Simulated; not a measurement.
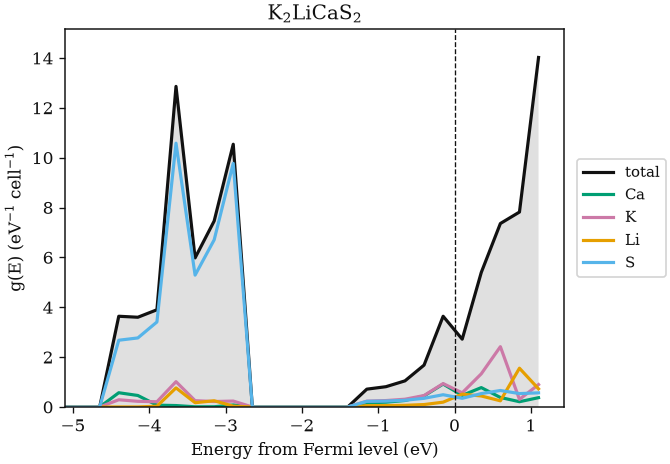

Density of states. Energies are counted from the Fermi level. The partial curves are projected on Löwdin-orthogonalised atomic shells; they sum to less than the total at higher energies, where shells without a projector contribute.

System: K2LiCaS2 (defect cell), 6 atoms in the cell, cell charge −1 e.

```
K Ca Li S
1.0
     2.76249    4.62250    0.05150
    -2.62043    4.54048   -0.00678
     0.09572    0.04240    9.15624
K Ca Li S
2 1 1 2
Cartesian
  2.7791 4.7799 9.1665
  2.5770 4.5222 4.6763
  0.1610 6.0109 2.3790
  0.1260 3.1694 7.0219
  0.1305 2.9932 2.3456
  0.2307 5.9652 6.9354
```

Method: DFT with PBE, PAW plane waves, spin-polarised, 4×4×2 k mesh, 420 eV cutoff.

What is the density of states at the Fermi level?

It is a metal. The density of states at the Fermi level is about 3.2 per eV and cell (mean within 0.25 eV), or 0.53 per atom.

The atoms aren't at rest in this cell (largest force 0.5 eV/Å), so the relaxed material can differ. The run started without moments. The cell carries a charge of -1 e on a uniform background.

Run time: the run behind this (6 atoms in its input) needed 48 s (wall time) on one thread (processor not recorded). The program was a development build.
